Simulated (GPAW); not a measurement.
# SiO (SMILES O=[Si]): a chain of runs

We compute a structure relaxation (revPBE-D3(0)/dzp), then the harmonic vibrations (revPBE-D3(0)/dzp), then the vertical excitations (TD-revPBE/dzp) of SiO. 

The calculation is run with GPAW 26.7.0.

4 further runs of the same task are left out: 1 that didn't finish, 3 set aside as unsound or not needed.

## (1) The molecule

The species is SiO (2 atoms), meant as a singlet with charge 0. As SMILES, `O=[Si]`. All atoms were displaced at random from a relaxed shape. The run starts from this shape.

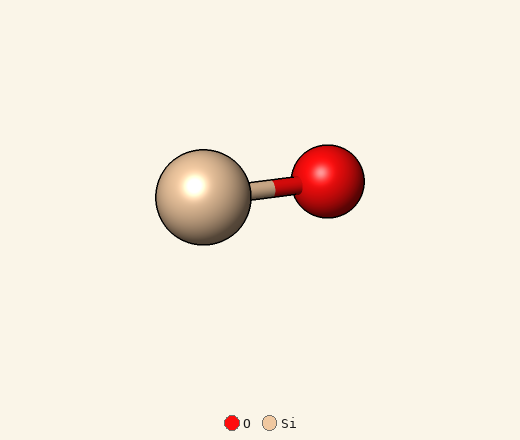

Viewed from a chosen angle; oxygen red, silicon light orange.

## (2) A structure relaxation at revPBE-D3(0)/dzp (scalar-relativistic datasets) (run 1)

The input, relax.py:

```python
from ase import Atoms
from ase.calculators.mixing import SumCalculator
from ase.io import write
from ase.optimize.sciopt import SciPyFminCG
from dftd3.ase import DFTD3
from gpaw import GPAW

molecule = Atoms("OSi",
    positions=[[ -0.742535,   0.135144,  -0.357609],
               [  0.620384,  -0.231735,   0.301643]])
molecule.center(vacuum=5.0)

calculator = GPAW(mode="lcao",
                  basis="dzp",
                  h=0.2,
                  xc="revPBE",
                  occupations={"name": "fermi-dirac", "width": 0.02},
                  maxiter=150,
                  symmetry="off",
                  txt="mol.txt")
molecule.calc = SumCalculator([DFTD3(method="revPBE", damping="d3zero"), calculator])

opt = SciPyFminCG(molecule, trajectory="mol.traj")
converged = opt.run(fmax=0.05, steps=100)
print("Converged:", converged)
print(f"Final energy = {molecule.get_potential_energy():.5f} eV")
print(f"r(Si1-O0)               {molecule.get_distance(1, 0):.4f} Ang")
write("relaxed.xyz", molecule)
```

Launch:

```sh
OMP_NUM_THREADS=1 python relax.py
```

What it wrote:

```text
Step     Time          Energy          fmax
SciPyFminCG:    0 hh:mm:ss       -9.838326        0.084558
SciPyFminCG:    1 hh:mm:ss       -9.838382        0.038000
Converged: True
Final energy = -9.83838 eV
r(Si1-O0)               1.5558 Ang
```

mol.txt (excerpt; [...] marks lines left out):

```text
[...]
Number of symmetries: 1
[...]
  Number of IBZ points: 1
[...]
basis functions: 26
Spin-components: 1 (collinear spins)
Bands:           8
[...]
  Valence electrons: 10.0
[...]
  Grid points: [56 52 52]
  Charge: 0.0  # |e|
[...]
    cutoffs:
[...]
occupation numbers:
  Fermi-Dirac:
[...]
xc functional:
  name: revPBE with 2 nearest neighbor stencil
[...]
|iter     |     time |      energy | eigst |  dens |
[...]
|iter:   1| 00:00:08 |  -12.035754 |      c|       |
[...]
Converged in 10 steps
[...]
dipole moment: (0.479614, -0.129424, 0.232343)  # |e|*Ang
Fermi level: -5.283
[...]
|iter:   6| 00:00:24 |   -9.838158c|      c| -4.69c|
Converged in 6 steps
[...]
Energy contributions relative to reference atoms: (reference = -9931.286089)
Energy contributions:
  Kinetic:          13.936243
  Coulomb:         -14.639865
  Zero:              0.358515
  External:          0.000000
  Xc:               -9.493051
  Entropy:          -0.000000
  Spinorbit:         0.000000
  ----------------------------
  Free energy:      -9.838158
  Extrapolated:     -9.838158
dipole moment: (0.478645, -0.129241, 0.231762)  # |e|*Ang
Fermi level: -5.283
Eigenvalues  # (at kpt = [0.000, 0.000, 0.000])
| band index |      eig [eV] | occ [0-2] |
|------------|---------------|-----------|
|          0 |       -23.034 |     2.000 |
|          1 |       -10.439 |     2.000 |
|          2 |        -7.572 |     2.000 |
|          3 |        -7.571 |     2.000 |
|          4 |        -6.956 |     2.000 |
|          5 |        -2.465 |     0.000 |
|          6 |        -2.465 |     0.000 |
|          7 |         0.906 |     0.000 |
Gap: 4.491 eV
Transition (v -> c):
[...]
Forces  # eV/Ang
|        x |        y |       z |
|----------|----------|---------|
| -0.02119 |  0.02003 | 0.01056 |  # O    0
|  0.03183 | -0.01187 | 0.01427 |  # Si   1
Force computation time: 0.240  # s
timing:  # [seconds]
  Total:  24.246  # ━━━━━━━━━━━━━━━━━━━━━━━━━━━━━━━━━━━━━━━━━━━━━━━━━━━━━━━━━
  Init:    7.517  # ━━━━━━━━━━━━━━━━━╸
  SCF:    14.762  # ━━━━━━━━━━━━━━━━━━━━━━━━━━━━━━━━━━╸
  Forces:  0.428  # ━
  Move:    1.295  # ━━━
```

It took 27 s on 1 thread of AMD EPYC (Zen 3), shared host; peak memory 0.41 GiB.

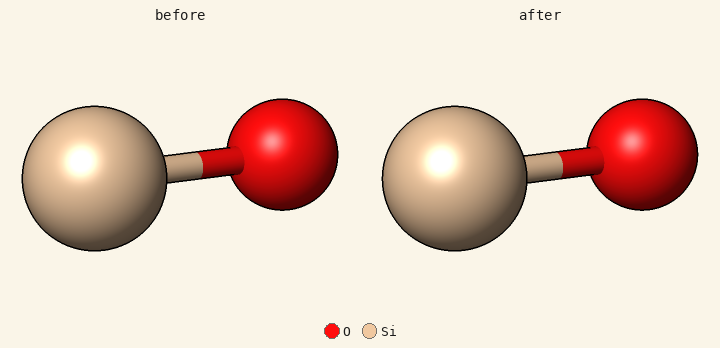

Before and after, at one scale.

After the run. Bond lengths: O1–Si2 1.556 Å.

## (3) Vibrational wavenumbers at revPBE-D3(0)/dzp (scalar-relativistic datasets, shape linear) (run 2)

The input, relaxed.xyz:

```xyz
2
Lattice="11.362919 0.0 0.0 0.0 10.366879 0.0 0.0 0.0 10.659252" Properties=species:S:1:pos:R:3:forces:R:3 energy=-9.83838216130985 pbc="F F F"
O        5.00093970       5.36680069       5.00075499      -0.02220225       0.02029727       0.01007407
Si       6.36213460       5.00016327       5.65885727       0.03284159      -0.01214587       0.01476236
```

The input, gs.py:

```python
from ase.calculators.mixing import SumCalculator
from ase.io import read
from ase.thermochemistry import IdealGasThermo
from ase.vibrations import Vibrations
from dftd3.ase import DFTD3
from gpaw import GPAW

# Geometry
atoms = read('relaxed.xyz')

# DFT calculator
dft = GPAW(mode='lcao',
           h=0.2,
           convergence={'density': 1e-05},
           xc='revPBE',
           basis='dzp',
           maxiter=150,
           occupations={'name': 'fermi-dirac', 'width': 0.02},
           symmetry='off',
           txt='gs.txt')
atoms.calc = SumCalculator([DFTD3(method='revPBE', damping='d3zero'), dft])

energy = atoms.get_potential_energy()
vib = Vibrations(atoms, delta=0.01)
vib.run()
vib.summary()
freqs = vib.get_frequencies()
zpe = vib.get_zero_point_energy()

thermo = IdealGasThermo(vib_energies=vib.get_energies(), potentialenergy=energy, atoms=atoms, geometry='linear',
                        symmetrynumber=1, spin=0.0, ignore_imag_modes=True)
H = thermo.get_enthalpy(200.0, verbose=False)
S = thermo.get_entropy(200.0, 100000.0, verbose=False)
G = thermo.get_gibbs_energy(temperature=200.0, pressure=100000.0)
```

Launch:

```sh
python3 -u gs.py | tee gs.out
```

What it wrote:

```text
---------------------
  #    meV     cm^-1
---------------------
  0   24.2i    195.5i
  1    1.5i     12.0i
  2    2.8      22.8
  3    8.8      71.0
  4   18.5     149.4
  5  142.3    1147.9
---------------------
Zero-point energy: 0.086 eV
Enthalpy components at T = 200.00 K:
===============================
Enthalpy components at T = 200.00 K:
===============================
E_pot                 -9.838 eV
E_ZPE                  0.071 eV
Cv_trans (0->T)        0.026 eV
Cv_rot (0->T)          0.017 eV
Cv_vib (0->T)          0.000 eV
-------------------------------
U                     -9.724 eV
===============================
(C_v -> C_p)           0.017 eV
-------------------------------
H                     -9.707 eV
===============================

Entropy components at T = 200.00 K and P = 100000.0 Pa:
=================================================
{"":15s}{"S":13s}     {"T*S:13s}
S_trans (1 bar)    0.0015316 eV/K        0.306 eV
S_rot              0.0005442 eV/K        0.109 eV
S_elec             0.0000000 eV/K        0.000 eV
S_vib              0.0000002 eV/K        0.000 eV
S (1 bar -> P)    -0.0000000 eV/K       -0.000 eV
-------------------------------------------------
S                  0.0020760 eV/K        0.415 eV
=================================================

Free energy components at T = 200.00 K and P = 100000.0 Pa:
=======================
    H         -9.707 eV
 -T*S         -0.415 eV
-----------------------
    G        -10.122 eV
=======================
```

gs.txt (excerpt; [...] marks lines left out):

```text
[...]
Number of symmetries: 1
[...]
  Number of IBZ points: 1
[...]
basis functions: 26
Spin-components: 1 (collinear spins)
Bands:           8
[...]
  Valence electrons: 10.0
[...]
  Grid points: [56 52 52]
  Charge: 0.0  # |e|
[...]
    cutoffs:
[...]
occupation numbers:
  Fermi-Dirac:
[...]
xc functional:
  name: revPBE with 2 nearest neighbor stencil
[...]
|iter     |     time |      energy | eigst |  dens |
[...]
|iter:   1| 00:01:47 |   -9.837660c|      c|       |
[...]
Converged in 8 steps
[...]
dipole moment: (0.477895, -0.129042, 0.227882)  # |e|*Ang
Fermi level: -5.282
[...]
|iter:   9| 00:02:04 |   -9.837860c|      c| -5.66c|
Converged in 9 steps
[...]
Energy contributions relative to reference atoms: (reference = -9931.286089)
Energy contributions:
  Kinetic:          13.537921
  Coulomb:         -14.315161
  Zero:              0.359434
  External:          0.000000
  Xc:               -9.420054
  Entropy:          -0.000000
  Spinorbit:         0.000000
  ----------------------------
  Free energy:      -9.837860
  Extrapolated:     -9.837860
dipole moment: (0.479412, -0.129445, 0.235663)  # |e|*Ang
Fermi level: -5.282
Eigenvalues  # (at kpt = [0.000, 0.000, 0.000])
| band index |      eig [eV] | occ [0-2] |
|------------|---------------|-----------|
|          0 |       -23.008 |     2.000 |
|          1 |       -10.447 |     2.000 |
|          2 |        -7.555 |     2.000 |
|          3 |        -7.553 |     2.000 |
|          4 |        -6.957 |     2.000 |
|          5 |        -2.479 |     0.000 |
|          6 |        -2.478 |     0.000 |
|          7 |         0.893 |     0.000 |
Gap: 4.478 eV
Transition (v -> c):
[...]
Forces  # eV/Ang
|        x |        y |        z |
|----------|----------|----------|
|  0.15821 | -0.02852 |  0.09873 |  # O    0
| -0.14810 |  0.03661 | -0.07377 |  # Si   1
Force computation time: 0.186  # s
timing:  # [seconds]
  Total:  124.687  # ━━━━━━━━━━━━━━━━━━━━━━━━━━━━━━━━━━━━━━━━━━━━━━━━━━━━━━━━
  Init:     7.019  # ━━━
  SCF:     98.512  # ━━━━━━━━━━━━━━━━━━━━━━━━━━━━━━━━━━━━━━━━━━━━
  Forces:   2.570  # ━
  Move:    16.158  # ━━━━━━━╸
```

It took 2.1 min on 1 thread of AMD EPYC (Zen 3), shared host; peak memory 0.44 GiB.

## (4) The vertical excitations at TD-revPBE/dzp (scalar-relativistic datasets, kernel LDA, restrict {'jend': 10}) (run 3)

relaxed.xyz is that of step 3.

The input, OSi_lr.py:

```python
from ase.io import read
from ase.units import Hartree
from gpaw import GPAW
from gpaw.lrtddft import LrTDDFT

# Geometry
atoms = read('relaxed.xyz')

# Calculator
calc = GPAW(mode='lcao',
            basis='dzp',
            h=0.2,
            xc='revPBE',
            nbands='nao',
            maxiter=150,
            symmetry='off',
            legacy_gpaw=True,
            txt='OSi.txt')
atoms.calc = calc
atoms.get_potential_energy()

# Linear-response TDDFT
lr = LrTDDFT(calc, xc='LDA', restrict={'jend': 10}, txt='lr.txt')
lr.diagonalize()
energies = [x.get_energy() * Hartree for x in lr][:6]
strengths = [x.get_oscillator_strength()[0] for x in lr][:6]
for n, (e, f) in enumerate(zip(energies, strengths), 1):
    print(f'{n:3d} {e:8.3f} eV  f = {f:.4f}')
```

Launch:

```sh
python OSi_lr.py
```

What it wrote:

```text
1    5.106 eV  f = 0.0000
  2    5.219 eV  f = 0.0383
  3    5.219 eV  f = 0.0383
  4    5.466 eV  f = 0.0000
  5    5.467 eV  f = 0.0000
  6    7.762 eV  f = 0.0036
```

OSi.txt (excerpt; [...] marks lines left out):

```text
[...]
    cutoffs:
[...]
  Total Charge: 0.000000
[...]
Number of atoms: 2
[...]
Number of bands in calculation: 26
Number of valence electrons: 10
[...]
iter:   1 hh:mm:ss   -12.036203        c
[...]
Converged after 10 iterations.
Dipole moment: (0.478582, -0.129225, 0.231734) |e|*Ang
[...]
Fermi level: -4.71092
[...]
iter:   3 hh:mm:ss    -9.838158c       c      c
Converged after 3 iterations.
Dipole moment: (0.478582, -0.129225, 0.231734) |e|*Ang
Energy contributions relative to reference atoms: (reference = -9931.286089)
Kinetic:        +13.934463
Potential:      -14.638968
External:        +0.000000
XC:              -9.492821
Entropy (-ST):   +0.000000
Local:           +0.359167
SIC:             +0.000000
--------------------------
Free energy:     -9.838158
Extrapolated:    -9.838158
 Band  Eigenvalues  Occupancy
    0    -23.03433    2.00000
    1    -10.43950    2.00000
    2     -7.57233    2.00000
    3     -7.57071    2.00000
    4     -6.95645    2.00000
    5     -2.46539    0.00000
    6     -2.46489    0.00000
    7      0.90607    0.00000
    8      6.04063    0.00000
    9      6.04070    0.00000
   10      7.45418    0.00000
   11      8.62777    0.00000
   12      8.62800    0.00000
   13     11.03639    0.00000
[...]
Fermi level: -4.71092
Gap: 4.491 eV
Transition (v -> c):
[...]
mktci:                               0.004     0.004   0.0% |
Other:                               6.555     6.555   7.7% |--|
-----------------------------------------------------------
Total:                                        85.225 100.0%
Memory usage: 382.51 MiB
```

lr.txt:

```text
Kohn-Sham single transitions

KSS 30 transitions (restrict={'jend': 10})
KSS TRK sum 2.5295 (3.36288,1.99362,2.23199)
KSS polarisabilities(l=0-3) 2.5295, 42.3864, 954.551, 25924.7

Linear response TDDFT calculation

RPA 30 transitions
RPA kss[0]= # <KSSingle> 0->5 0(0) eji=20.5689[eV] (-0.0173213,-0.0747989,-0.00579953)
RPA estimated time left 44s
RPA kss[1]= # <KSSingle> 0->6 0(0) eji=20.5694[eV] (-0.0330268,0.0022526,0.0697192)
RPA estimated time left 28s
RPA kss[2]= # <KSSingle> 0->7 0(0) eji=23.9404[eV] (-0.067667,0.0182168,-0.0327155)
RPA estimated time left 29s
RPA kss[3]= # <KSSingle> 0->8 0(0) eji=29.075[eV] (0.000160443,-0.0110221,-0.00648904)
RPA estimated time left 28s
RPA kss[4]= # <KSSingle> 0->9 0(0) eji=29.075[eV] (0.00621481,0.0057454,-0.00958528)
RPA estimated time left 22s
RPA kss[5]= # <KSSingle> 0->10 0(0) eji=30.4885[eV] (0.024769,-0.00667863,0.0119873)
RPA estimated time left 22s
RPA kss[6]= # <KSSingle> 1->5 0(0) eji=7.97412[eV] (0.170145,0.73432,0.0571483)
RPA estimated time left 20s
RPA kss[7]= # <KSSingle> 1->6 0(0) eji=7.97462[eV] (0.323957,-0.0219934,-0.682564)
RPA estimated time left 19s
RPA kss[8]= # <KSSingle> 1->7 0(0) eji=11.3456[eV] (0.252478,-0.0679966,0.122002)
RPA estimated time left 18s
RPA kss[9]= # <KSSingle> 1->8 0(0) eji=16.4801[eV] (0.00195885,-0.128211,-0.0754264)
RPA estimated time left 16s
RPA kss[10]= # <KSSingle> 1->9 0(0) eji=16.4802[eV] (0.0719942,0.0668369,-0.111714)
RPA estimated time left 15s
RPA kss[11]= # <KSSingle> 1->10 0(0) eji=17.8937[eV] (0.0608917,-0.0163045,0.0294496)
RPA estimated time left 15s
RPA kss[12]= # <KSSingle> 2->5 0(0) eji=5.10694[eV] (0.588003,-0.158362,0.284192)
RPA estimated time left 13s
RPA kss[13]= # <KSSingle> 2->6 0(0) eji=5.10744[eV] (-0.00144492,0.000415862,-0.000893396)
RPA estimated time left 11s
RPA kss[14]= # <KSSingle> 2->7 0(0) eji=8.4784[eV] (-0.0831014,-0.361731,-0.0288941)
RPA estimated time left 11s
RPA kss[15]= # <KSSingle> 2->8 0(0) eji=13.613[eV] (-0.145355,0.0392513,-0.0702321)
RPA estimated time left 9s
RPA kss[16]= # <KSSingle> 2->9 0(0) eji=13.613[eV] (0.0808342,-0.0218846,0.0391795)
RPA estimated time left 9s
RPA kss[17]= # <KSSingle> 2->10 0(0) eji=15.0265[eV] (0.041582,0.180582,0.0145038)
RPA estimated time left 8s
RPA kss[18]= # <KSSingle> 3->5 0(0) eji=5.10532[eV] (-0.00147407,0.000653883,-0.000731897)
RPA estimated time left 6s
RPA kss[19]= # <KSSingle> 3->6 0(0) eji=5.10582[eV] (-0.588286,0.158249,-0.284722)
RPA estimated time left 6s
RPA kss[20]= # <KSSingle> 3->7 0(0) eji=8.47677[eV] (0.160103,-0.0099856,-0.335936)
RPA estimated time left 6s
RPA kss[21]= # <KSSingle> 3->8 0(0) eji=13.6113[eV] (-0.080881,0.0218128,-0.0390556)
RPA estimated time left 4s
RPA kss[22]= # <KSSingle> 3->9 0(0) eji=13.6114[eV] (-0.14531,0.0391271,-0.070295)
RPA estimated time left 3s
RPA kss[23]= # <KSSingle> 3->10 0(0) eji=15.0249[eV] (-0.0797912,0.00502002,0.167852)
RPA estimated time left 3s
RPA kss[24]= # <KSSingle> 4->5 0(0) eji=4.49107[eV] (-0.0865588,-0.374849,-0.0289901)
RPA estimated time left 2s
RPA kss[25]= # <KSSingle> 4->6 0(0) eji=4.49157[eV] (-0.165662,0.011271,0.348315)
RPA estimated time left 2s
RPA kss[26]= # <KSSingle> 4->7 0(0) eji=7.86252[eV] (-0.768721,0.206838,-0.371838)
RPA estimated time left 1s
RPA kss[27]= # <KSSingle> 4->8 0(0) eji=12.9971[eV] (0.00181431,-0.126816,-0.0746769)
RPA estimated time left 1s
RPA kss[28]= # <KSSingle> 4->9 0(0) eji=12.9971[eV] (0.0712783,0.0660992,-0.110498)
RPA estimated time left 0s
RPA kss[29]= # <KSSingle> 4->10 0(0) eji=14.4106[eV] (0.222585,-0.0597568,0.107797)
XC 30 transitions
XC kss[0]
XC estimated time left 32s
XC kss[1]
XC estimated time left 31s
XC kss[2]
XC estimated time left 32s
XC kss[3]
XC estimated time left 29s
XC kss[4]
XC estimated time left 26s
XC kss[5]
XC estimated time left 25s
XC kss[6]
XC estimated time left 23s
XC kss[7]
XC estimated time left 23s
XC kss[8]
XC estimated time left 20s
XC kss[9]
XC estimated time left 19s
XC kss[10]
XC estimated time left 18s
XC kss[11]
XC estimated time left 16s
XC kss[12]
XC estimated time left 15s
XC kss[13]
XC estimated time left 16s
XC kss[14]
XC estimated time left 11s
XC kss[15]
XC estimated time left 12s
XC kss[16]
XC estimated time left 11s
XC kss[17]
XC estimated time left 9s
XC kss[18]
XC estimated time left 10s
XC kss[19]
XC estimated time left 8s
XC kss[20]
XC estimated time left 7s
XC kss[21]
XC estimated time left 7s
XC kss[22]
XC estimated time left 6s
XC kss[23]
XC estimated time left 4s
XC kss[24]
XC estimated time left 3s
XC kss[25]
XC estimated time left 2s
XC kss[26]
XC estimated time left 2s
XC kss[27]
XC estimated time left 1s
XC kss[28]
XC estimated time left 1s
XC kss[29]
# diagonalize: 30 transitions original
# diagonalize: 30 transitions now
LrTDDFT digonalized:
  <LrTDDFTExcitation> om=5.10638[eV] |me|=0.000616463 (0.45,0.73,-0.51)
  <LrTDDFTExcitation> om=5.21865[eV] |me|=0.23969 (0.45,0.72,-0.53)
  <LrTDDFTExcitation> om=5.21896[eV] |me|=0.239671 (0.18,-0.66,-0.73)
  <LrTDDFTExcitation> om=5.4655[eV] |me|=0.00073626 (0.19,0.18,0.96)
  <LrTDDFTExcitation> om=5.46685[eV] |me|=0.000360574 (-0.37,0.54,0.76)
  <LrTDDFTExcitation> om=7.76206[eV] |me|=0.0736263 (0.88,-0.23,0.42)
  <LrTDDFTExcitation> om=8.62251[eV] |me|=0.00721133 (-0.45,-0.00,0.89)
  <LrTDDFTExcitation> om=8.62405[eV] |me|=0.00747672 (-0.23,-0.97,-0.09)
  <LrTDDFTExcitation> om=9.76852[eV] |me|=0.870679 (-0.16,-0.97,-0.20)
  <LrTDDFTExcitation> om=9.77029[eV] |me|=0.870617 (0.45,0.11,-0.89)
  <LrTDDFTExcitation> om=10.6587[eV] |me|=1.13711 (-0.88,0.23,-0.42)
  <LrTDDFTExcitation> om=12.0463[eV] |me|=0.219215 (0.87,-0.24,0.42)
  <LrTDDFTExcitation> om=13.0849[eV] |me|=0.0773693 (-0.03,-0.90,-0.44)
  <LrTDDFTExcitation> om=13.085[eV] |me|=0.0773628 (-0.49,-0.37,0.79)
  <LrTDDFTExcitation> om=13.5167[eV] |me|=0.000195848 (-0.62,-0.52,-0.59)
  <LrTDDFTExcitation> om=13.5169[eV] |me|=9.85385e-05 (-0.20,-0.17,0.96)
  <LrTDDFTExcitation> om=13.6122[eV] |me|=3.12916e-05 (-0.45,-0.73,0.51)
  <LrTDDFTExcitation> om=14.2401[eV] |me|=0.0840364 (0.87,-0.24,0.42)
  <LrTDDFTExcitation> om=15.0336[eV] |me|=0.197557 (0.43,-0.00,-0.90)
  <LrTDDFTExcitation> om=15.0354[eV] |me|=0.19748 (0.22,0.97,0.10)
  <LrTDDFTExcitation> om=16.2076[eV] |me|=0.700381 (0.87,-0.24,0.42)
  <LrTDDFTExcitation> om=17.0491[eV] |me|=0.274764 (0.12,0.95,0.28)
  <LrTDDFTExcitation> om=17.0493[eV] |me|=0.274805 (-0.47,-0.19,0.86)
  <LrTDDFTExcitation> om=18.794[eV] |me|=0.0695732 (-0.87,0.24,-0.42)
  <LrTDDFTExcitation> om=21.6135[eV] |me|=0.0811196 (-0.23,-0.97,-0.06)
  <LrTDDFTExcitation> om=21.6141[eV] |me|=0.0813381 (0.42,-0.05,-0.90)
  <LrTDDFTExcitation> om=25.4284[eV] |me|=0.235291 (0.87,-0.24,0.42)
  <LrTDDFTExcitation> om=29.1624[eV] |me|=0.0257855 (0.11,-0.75,-0.65)
  <LrTDDFTExcitation> om=29.1624[eV] |me|=0.0257857 (0.47,0.62,-0.63)
  <LrTDDFTExcitation> om=30.676[eV] |me|=0.0579317 (-0.87,0.24,-0.42)
Timing:          incl.     excl.
---------------------------------------
diagonalize:     0.004     0.000   0.0% |
 build:          0.002     0.002   0.0% |
 clean:          0.000     0.000   0.0% |
 omega:          0.002     0.002   0.0% |
Other:          71.474    71.474 100.0% |---------------------------------------|
---------------------------------------
Total:                    71.478 100.0%

Memory usage: 382.51 MiB
```

Run time: 87 s. Hardware: 1 thread of AMD EPYC (Zen 3), shared host; peak memory 0.37 GiB.

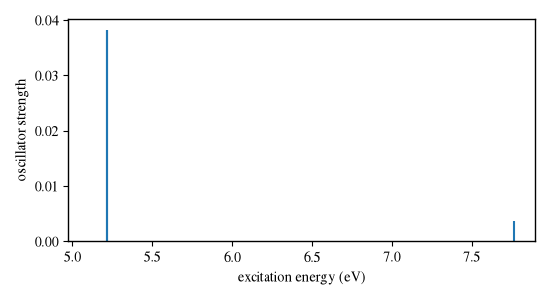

Vertical excitations as sticks.

The roots found:

```csv
excited state,energy (eV),strength
1,5.106,0.0000
2,5.219,0.0383
3,5.219,0.0383
4,5.466,0.0000
5,5.467,0.0000
6,7.762,0.0036
```

## (5) Results

| quantity | value |
| --- | --- |
| run 1, revPBE-D3(0)/dzp: energy as printed (from the program's reference atoms) | -9.8384 eV |
| run 1, revPBE-D3(0)/dzp: dipole moment | 2.63 D |
| run 1, revPBE-D3(0)/dzp: HOMO energy | -6.96 eV |
| run 1, revPBE-D3(0)/dzp: LUMO energy | -2.47 eV |
| run 1, revPBE-D3(0)/dzp: HOMO–LUMO gap | 4.49 eV |
| run 1, revPBE-D3(0)/dzp: bond length | 1.556 Å |
| run 1, revPBE-D3(0)/dzp: dispersion energy | -0.02 kJ/mol |
| run 2, revPBE-D3(0)/dzp: harmonic wavenumber | 1148 cm⁻¹ |
| run 2, revPBE-D3(0)/dzp: zero-point energy | 6.9 kJ/mol |
| run 2, revPBE-D3(0)/dzp: ideal-gas entropy at 200 K and 100000 Pa (symmetry number 1 as used) | 47.9 cal/(mol K) |
| run 3, TD-revPBE/dzp: energy as printed (from the program's reference atoms) | -9.8382 eV |
| run 3, TD-revPBE/dzp: dipole moment (of the density that the program reports) | 2.63 D |
| run 3, TD-revPBE/dzp: HOMO energy (revPBE Kohn–Sham orbitals) | -6.96 eV |
| run 3, TD-revPBE/dzp: LUMO energy (revPBE Kohn–Sham orbitals) | -2.47 eV |
| run 3, TD-revPBE/dzp: HOMO–LUMO gap (revPBE Kohn–Sham orbitals) | 4.49 eV |
| run 3, TD-revPBE/dzp: lowest singlet excitation energy | 5.11 eV |

**Reading.** The optimisation (run 1, revPBE-D3(0)/dzp) took 1 steps and changed the energy by -0.000 eV. The one mode (run 2, revPBE-D3(0)/dzp) is real, so the shape is a minimum at this level. The brightest of the 6 transitions from the ground state lies at 5.22 eV (238 nm, f = 0.077, degenerate roots summed); the lowest, at 5.11 eV, has f = 0.000. Roots above 7.0 eV lie over the negative of the HOMO energy, where those of Rydberg kind are poorly described; valence roots are less touched.
